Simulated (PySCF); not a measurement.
# Geometry relaxation, with input and output: CH$_{5}$NOSi

System: CH$_{5}$NOSi.
Method: PBE0-D3(BJ)/def2-SVP geometry optimisation, gas phase (PySCF 2.14.0).

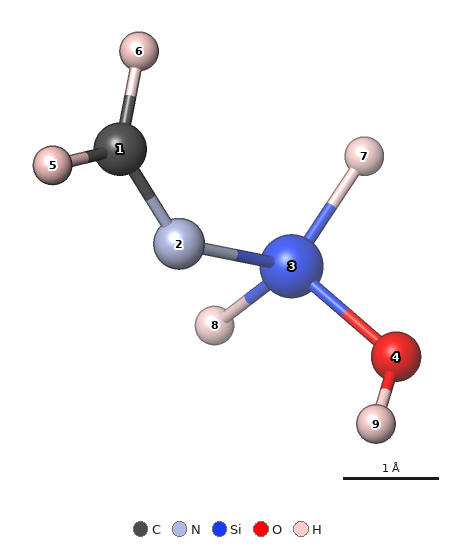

Figure 1. The structure as given in the input (ball-and-stick view, seen at a tilt; atoms are numbered from 1 in the order of the input). Bond lengths as drawn: C–H 1.08 to 1.09 Å, C–N 1.27 Å, H–O 0.93 Å, H–Si 1.45 to 1.46 Å, N–Si 1.74 Å and O–Si 1.59 Å.

## Key numbers

```json
{"quantity": "outcome", "value": "converged"}
{"quantity": "total energy", "value": "−460.072797 hartree"}
{"quantity": "dipole moment", "value": "1.08 D"}
{"quantity": "point group", "value": "C1"}
{"quantity": "hardware", "value": "1 CPU thread, shared host"}
{"quantity": "wall time", "value": "25 s"}
{"quantity": "peak memory", "value": "0.36 GiB"}
```

## Input
```
{"job": {"xc": "PBE0", "basis": "def2-SVP", "d3": "d3bj", "grid": 1, "shake": 0.01, "kind": "geom"}, "charge": 0, "multiplicity": 1}
C      1.764330     0.291610     0.199990
N      0.666160     0.029810    -0.371470
Si    -0.926040    -0.432790     0.161150
O     -1.925720     0.488670    -0.661800
H      2.617450     0.543870    -0.417010
H      1.886880     0.363710     1.277650
H     -1.284100    -0.169890     1.549090
H     -0.948730    -1.835080    -0.217580
H     -1.792410     0.702940    -1.553750
```

The first line tells a small driver script what to run in PySCF; the rest is the geometry in Å.

Run as:
```bash
OMP_NUM_THREADS=1 python <driver script> task.json out
```

## Output
```
step   0  E = -460.06402301  max force = 0.041337
step   1  E = -460.07170961  max force = 0.008727
step   2  E = -460.07203050  max force = 0.009737
step   3  E = -460.07245173  max force = 0.004386
step   4  E = -460.07258687  max force = 0.003084
step   5  E = -460.07268951  max force = 0.001448
step   6  E = -460.07273526  max force = 0.000981
step   7  E = -460.07274741  max force = 0.000715
step   8  E = -460.07276396  max force = 0.000738
step   9  E = -460.07277529  max force = 0.000824
step  10  E = -460.07278670  max force = 0.000667
step  11  E = -460.07279351  max force = 0.000510
step  12  E = -460.07279664  max force = 0.000281
optimisation converged
```

## Trajectory as extended XYZ (Å, eV, eV/Å), 13 frames, from step=0 to step=12
```
9
Properties=species:S:1:pos:R:3:forces:R:3 step=0 energy=-12518.97972
C     1.7643    0.2916    0.2000   -1.4152   0.0662  -0.6802
N     0.6662    0.0298   -0.3715    0.6297  -0.1066   0.2628
Si   -0.9260   -0.4328    0.1611    1.7367  -0.3932   0.3992
O    -1.9257    0.4887   -0.6618   -2.1257   0.9788   0.6735
H     2.6174    0.5439   -0.4170    0.8281   0.1336  -0.2611
H     1.8869    0.3637    1.2776    0.2441  -0.1003   0.7723
H    -1.2841   -0.1699    1.5491   -0.0624  -0.0888   0.7392
H    -0.9487   -1.8351   -0.2176   -0.1924  -0.8501  -0.0025
H    -1.7924    0.7029   -1.5537    0.3571   0.3605  -1.9032
9
Properties=species:S:1:pos:R:3:forces:R:3 step=1 energy=-12519.18889
C     1.7346    0.5010    0.0042    0.4367   0.0118   0.2254
N     0.7510    0.0595   -0.6342   -0.4488  -0.0724  -0.2586
Si   -0.8556   -0.4316   -0.1550   -0.0043   0.1213  -0.0682
O    -1.9371    0.5206   -0.9890    0.0908  -0.0261  -0.0792
H     2.6516    0.8076   -0.5406   -0.0074   0.0230   0.1047
H     1.7991    0.5998    1.1154   -0.1020   0.0143  -0.1396
H    -1.1657   -0.2477    1.2975   -0.0233   0.0759  -0.0706
H    -0.9578   -1.8821   -0.4914    0.0061   0.0267  -0.0646
H    -1.7680    0.7073   -1.9236    0.0521  -0.1743   0.3508
9
Properties=species:S:1:pos:R:3:forces:R:3 step=2 energy=-12519.19762
C     1.7378    0.4855   -0.0170   -0.1562   0.0877   0.5007
N     0.7496    0.0588   -0.6680    0.1906   0.0430  -0.3515
Si   -0.8464   -0.4252   -0.1588   -0.0109   0.0027   0.0315
O    -1.9417    0.5226   -0.9663   -0.0303   0.0292   0.0334
H     2.6868    0.8123   -0.4870   -0.1117  -0.1169  -0.2195
H     1.7361    0.5949    1.0908    0.0496  -0.0212   0.0238
H    -1.1365   -0.2237    1.2924    0.0204   0.0282   0.0019
H    -0.9618   -1.8722   -0.5030    0.0158   0.0031  -0.0249
H    -1.7718    0.6815   -1.8998    0.0327  -0.0559   0.0046
9
Properties=species:S:1:pos:R:3:forces:R:3 step=3 energy=-12519.20908
C     1.7292    0.4828    0.0019   -0.1216   0.0500  -0.0916
N     0.7504    0.0740   -0.6791    0.1905   0.0382  -0.0482
Si   -0.8395   -0.4158   -0.1643   -0.0463  -0.0939   0.1442
O    -1.9449    0.5237   -0.9586   -0.1185   0.0736   0.0952
H     2.6681    0.7880   -0.4983    0.0398  -0.0186   0.0397
H     1.7294    0.5901    1.1079    0.0084  -0.0425   0.0353
H    -1.1218   -0.2078    1.2858    0.0288  -0.0132   0.0449
H    -0.9504   -1.8597   -0.5213    0.0106  -0.0176   0.0062
H    -1.7685    0.6593   -1.8908    0.0082   0.0239  -0.2255
9
Properties=species:S:1:pos:R:3:forces:R:3 step=4 energy=-12519.21276
C     1.7246    0.4899    0.0030    0.0067  -0.1586  -0.0006
N     0.7515    0.0913   -0.6911    0.0595   0.0866  -0.0702
Si   -0.8375   -0.4043   -0.1667   -0.0211  -0.0588   0.0742
O    -1.9553    0.5229   -0.9638   -0.0407   0.0423   0.0234
H     2.6757    0.7843   -0.4803    0.0065   0.0487   0.0192
H     1.7239    0.5512    1.1131   -0.0101   0.0490   0.0156
H    -1.1023   -0.1929    1.2878    0.0122  -0.0019   0.0040
H    -0.9379   -1.8517   -0.5156   -0.0038  -0.0058   0.0063
H    -1.7905    0.6439   -1.9030   -0.0091  -0.0015  -0.0720
9
Properties=species:S:1:pos:R:3:forces:R:3 step=5 energy=-12519.21555
C     1.7251    0.4769    0.0063    0.0083  -0.0129   0.0529
N     0.7581    0.0996   -0.7076   -0.0334   0.0314  -0.0597
Si   -0.8330   -0.3939   -0.1718    0.0066  -0.0263  -0.0032
O    -1.9615    0.5278   -0.9665    0.0472   0.0031  -0.0458
H     2.6811    0.7895   -0.4559    0.0105  -0.0082   0.0048
H     1.7057    0.5265    1.1176    0.0065   0.0158  -0.0013
H    -1.0736   -0.1770    1.2872   -0.0056   0.0096  -0.0253
H    -0.9347   -1.8440   -0.5121   -0.0166   0.0070   0.0031
H    -1.8150    0.6290   -1.9138   -0.0234  -0.0196   0.0745
9
Properties=species:S:1:pos:R:3:forces:R:3 step=6 energy=-12519.21680
C     1.7233    0.4721    0.0104   -0.0097   0.0051   0.0216
N     0.7641    0.1102   -0.7234   -0.0084  -0.0188  -0.0036
Si   -0.8257   -0.3874   -0.1796   -0.0030   0.0241  -0.0186
O    -1.9644    0.5320   -0.9627    0.0505  -0.0104  -0.0371
H     2.6925    0.7736   -0.4314   -0.0009   0.0009  -0.0056
H     1.6834    0.5209    1.1213    0.0058  -0.0012   0.0007
H    -1.0501   -0.1648    1.2802   -0.0049  -0.0007  -0.0051
H    -0.9344   -1.8376   -0.5174   -0.0017   0.0077  -0.0002
H    -1.8367    0.6156   -1.9140   -0.0278  -0.0066   0.0479
9
Properties=species:S:1:pos:R:3:forces:R:3 step=7 energy=-12519.21713
C     1.7237    0.4693    0.0139   -0.0039   0.0106  -0.0036
N     0.7677    0.1105   -0.7262    0.0008  -0.0145   0.0160
Si   -0.8231   -0.3845   -0.1829   -0.0126   0.0200  -0.0137
O    -1.9627    0.5348   -0.9639    0.0368  -0.0050  -0.0020
H     2.6948    0.7715   -0.4233   -0.0003  -0.0026  -0.0005
H     1.6795    0.5158    1.1246   -0.0006  -0.0028  -0.0001
H    -1.0456   -0.1595    1.2764   -0.0028  -0.0015   0.0019
H    -0.9359   -1.8343   -0.5190    0.0016  -0.0002  -0.0039
H    -1.8461    0.6110   -1.9163   -0.0188  -0.0040   0.0059
9
Properties=species:S:1:pos:R:3:forces:R:3 step=8 energy=-12519.21758
C     1.7253    0.4648    0.0208    0.0071   0.0127  -0.0208
N     0.7748    0.1070   -0.7271    0.0082  -0.0111   0.0236
Si   -0.8197   -0.3804   -0.1888   -0.0172   0.0078  -0.0024
O    -1.9568    0.5425   -0.9669    0.0067   0.0114   0.0358
H     2.7011    0.7626   -0.4093   -0.0014  -0.0031   0.0036
H     1.6724    0.5149    1.1310   -0.0068  -0.0046  -0.0004
H    -1.0418   -0.1539    1.2701   -0.0008  -0.0015   0.0061
H    -0.9407   -1.8294   -0.5248    0.0058  -0.0044  -0.0076
H    -1.8623    0.6064   -1.9217   -0.0016  -0.0074  -0.0380
9
Properties=species:S:1:pos:R:3:forces:R:3 step=9 energy=-12519.21789
C     1.7271    0.4607    0.0272    0.0084   0.0077  -0.0200
N     0.7810    0.1020   -0.7258    0.0081  -0.0039   0.0183
Si   -0.8181   -0.3766   -0.1935   -0.0070  -0.0087   0.0059
O    -1.9501    0.5520   -0.9705   -0.0142   0.0260   0.0364
H     2.7070    0.7532   -0.3969   -0.0008  -0.0025   0.0041
H     1.6660    0.5155    1.1369   -0.0060  -0.0025   0.0003
H    -1.0412   -0.1501    1.2654   -0.0005  -0.0010   0.0042
H    -0.9459   -1.8245   -0.5320    0.0045  -0.0036  -0.0068
H    -1.8737    0.6024   -1.9274    0.0076  -0.0114  -0.0424
9
Properties=species:S:1:pos:R:3:forces:R:3 step=10 energy=-12519.21820
C     1.7295    0.4550    0.0359    0.0029   0.0000  -0.0104
N     0.7884    0.0945   -0.7225    0.0036   0.0025   0.0071
Si   -0.8174   -0.3718   -0.1989    0.0113  -0.0224   0.0113
O    -1.9405    0.5666   -0.9758   -0.0288   0.0343   0.0143
H     2.7145    0.7395   -0.3816    0.0006  -0.0008   0.0027
H     1.6582    0.5181    1.1445   -0.0019  -0.0001   0.0012
H    -1.0432   -0.1469    1.2601   -0.0007  -0.0005   0.0002
H    -0.9541   -1.8177   -0.5433    0.0005  -0.0003  -0.0031
H    -1.8833    0.5974   -1.9350    0.0124  -0.0128  -0.0234
9
Properties=species:S:1:pos:R:3:forces:R:3 step=11 energy=-12519.21838
C     1.7311    0.4501    0.0428   -0.0024  -0.0043  -0.0002
N     0.7932    0.0886   -0.7189   -0.0014   0.0045  -0.0011
Si   -0.8179   -0.3680   -0.2025    0.0205  -0.0212   0.0093
O    -1.9325    0.5796   -0.9807   -0.0262   0.0258  -0.0072
H     2.7197    0.7287   -0.3700    0.0014   0.0000   0.0010
H     1.6529    0.5193    1.1506    0.0015   0.0011   0.0013
H    -1.0469   -0.1452    1.2564   -0.0010   0.0000  -0.0024
H    -0.9620   -1.8120   -0.5530   -0.0028   0.0020   0.0007
H    -1.8854    0.5935   -1.9413    0.0103  -0.0080  -0.0015
9
Properties=species:S:1:pos:R:3:forces:R:3 step=12 energy=-12519.21847
C     1.7317    0.4466    0.0472   -0.0027  -0.0039   0.0050
N     0.7952    0.0856   -0.7163   -0.0039   0.0023  -0.0039
Si   -0.8189   -0.3657   -0.2044    0.0144  -0.0085   0.0028
O    -1.9277    0.5884   -0.9846   -0.0117   0.0077  -0.0138
H     2.7221    0.7223   -0.3632    0.0012  -0.0002   0.0000
H     1.6504    0.5183    1.1547    0.0019   0.0007   0.0009
H    -1.0507   -0.1444    1.2542   -0.0009   0.0007  -0.0024
H    -0.9683   -1.8082   -0.5588   -0.0031   0.0019   0.0023
H    -1.8818    0.5918   -1.9457    0.0048  -0.0007   0.0091
```

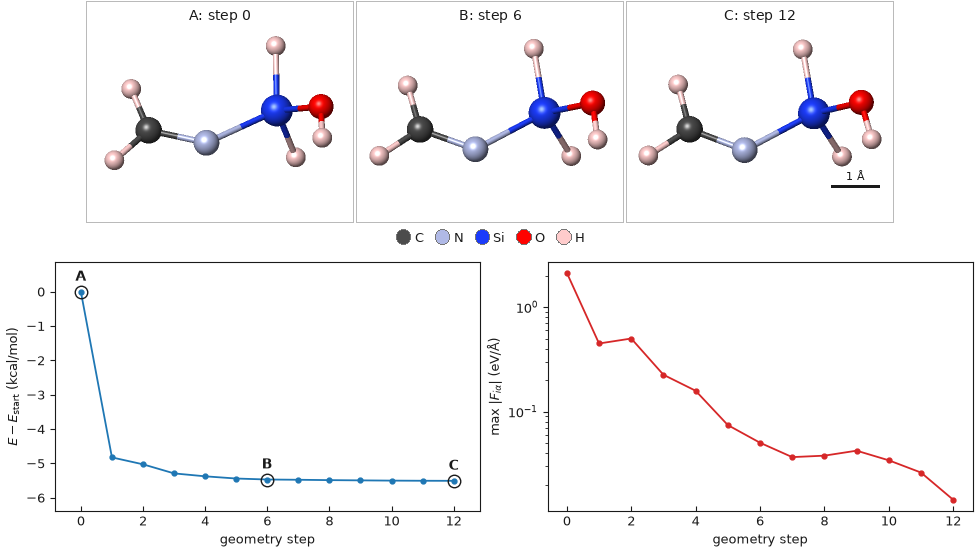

Figure 2. Frames of the relaxation (ball-and-stick view, seen at a tilt) above the curves, on which the letters mark them (steps are counted from 0).

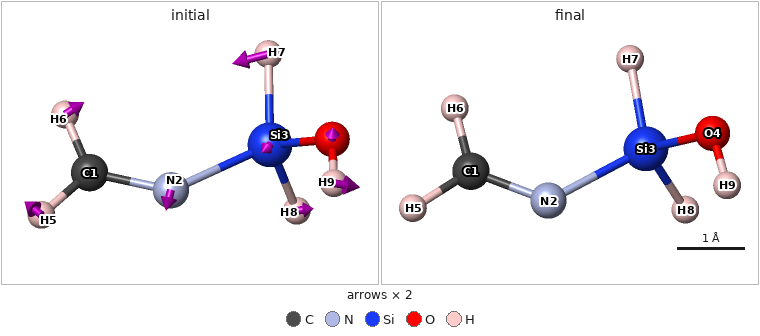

Figure 3. Before (left) and after (right) the relaxation, at one scale (ball-and-stick view, seen at a tilt). The pink arrows give the displacements, magnified 2 times. Over 12 geometry steps the energy falls by 5.51 kcal/mol. The largest force component goes from 2.1 to 0.014 eV/Å. H7 moves most after the best rigid fit: 0.29 Å. Largest moves by element: H 0.29 Å, N 0.16 Å, O 0.11 Å, Si 0.10 Å, C 0.03 Å. Among the contacts that change: Si3–O4 1.589 → 1.658 Å, Si3–H8 1.453 → 1.493 Å, Si3–H7 1.457 → 1.493 Å, O4–H9 0.927 → 0.962 Å. Among the angles that change: C1–N2–Si3 135.3° → 125.5°, Si3–O4–H9 122.8° → 116.1°, N2–Si3–H7 117.9° → 113.0°. (Atoms are counted from 1 in the order of the input.)

Hardware: one thread of Arm Neoverse V1. The machine was shared with other jobs.
